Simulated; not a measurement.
# GaH$_{3}$O···H$_{2}$: what the fields show

Input file:

```
crystal:
  periodic: [false, false, false]
  atoms:
    - { symbol: Ga, position_ang: [-0.064142, -0.230447, 0.055838] }
    - { symbol: O, position_ang: [-0.026571, -0.302157, 1.847496] }
    - { symbol: H, position_ang: [-0.885197, -0.42861, 2.261433] }
    - { symbol: H, position_ang: [1.349853, -0.165607, -0.597124] }
    - { symbol: H, position_ang: [-1.460221, -0.265656, -0.654637] }
    - { symbol: H, position_ang: [0.169513, 2.399578, 0.901596] }
    - { symbol: H, position_ang: [0.155863, 1.855498, 1.360298] }
basis:
  gaussian: { orbitals: def2-mTZVP }
hamiltonian:
  xc: pbe0
relax:
  f_tol: 0.03
  max_steps: 50
output:
  orbitals: {}
```

Run with:

```sh
dft run input.yaml --threads 2 --pin off --max-ram 3072MiB --backend cpu --events-out ev --progress --plain --runs-dir out
```

The fields are those of the relaxed geometry.

All numbers below come from RKS PBE0/def2-mTZVP.

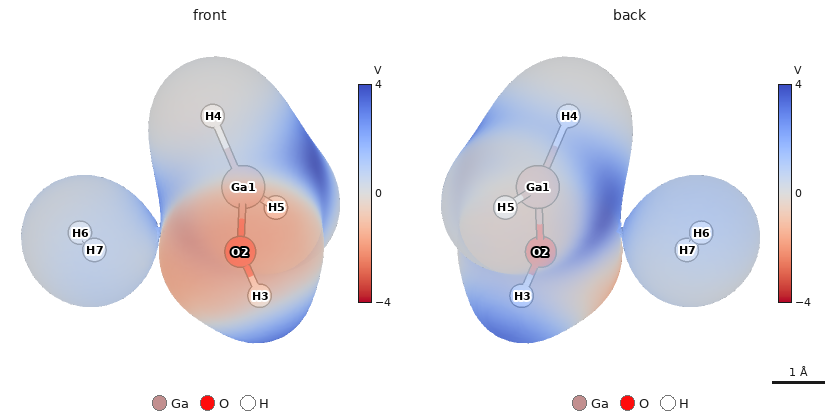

Figure 1. The electrostatic potential painted on the density surface at 0.004 e/bohr³, seen from the front and from behind; the colour scale runs from red (negative) to blue (positive).

Q: Where is the surface potential most negative and most positive?

A: The most negative region (about −2.0 V, or −46 kcal/mol for a unit charge) lies over O2, the most positive (about +3.8 V, or +88 kcal/mol for a unit charge) over Ga1. O2 is a likely acceptor of a hydrogen bond.

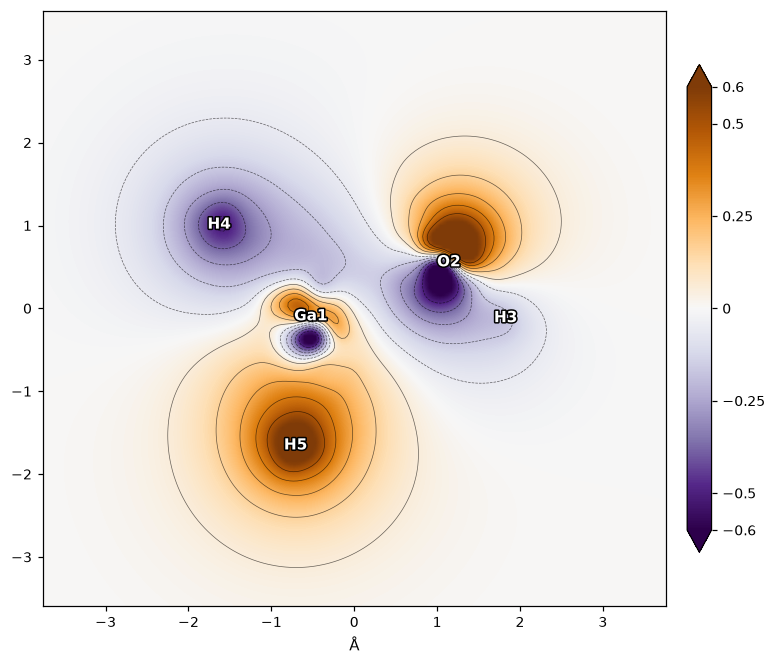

Figure 2. One frontier orbital on the plane of atoms O2, Ga1 and H4 (values in Å⁻³ᐟ²; the overall sign is arbitrary).

Q: Which orbital is it: HOMO or LUMO?

A: The HOMO, at −8.56 eV. By Hirshfeld shares it lies mainly on H5 (about 30 %), Ga1 (about 30 %), O2 (about 25 %) and H4 (about 15 %).

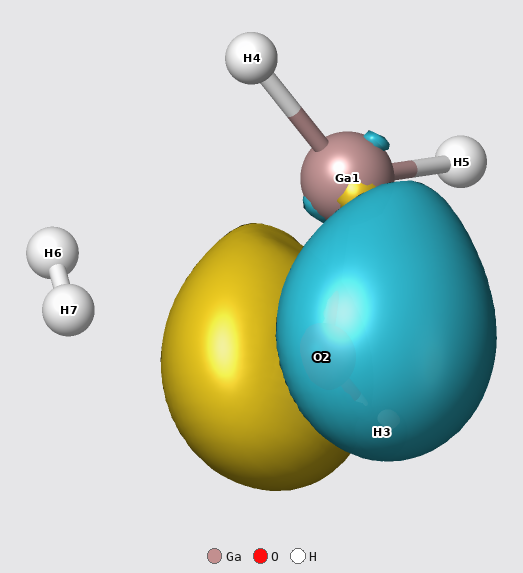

Figure 3. The HOMO−1 at ±0.1 Å⁻³ᐟ² (yellow and cyan are the two phases), seen at a tilt.

Q: Where does this orbital lie, and at what energy?

A: By Hirshfeld shares it lies mainly on O2 (about 80 %) and Ga1 (about 10 %); largely a lone pair of O2. Its energy is −8.82 eV.

Cost: the PBE0/def2-mTZVP relaxation behind this (7 atoms in its input) needed 14 s of wall time on 2 threads of Arm Neoverse V1, with a peak memory of 0.14 GiB. The host was shared, and the program was a development build.
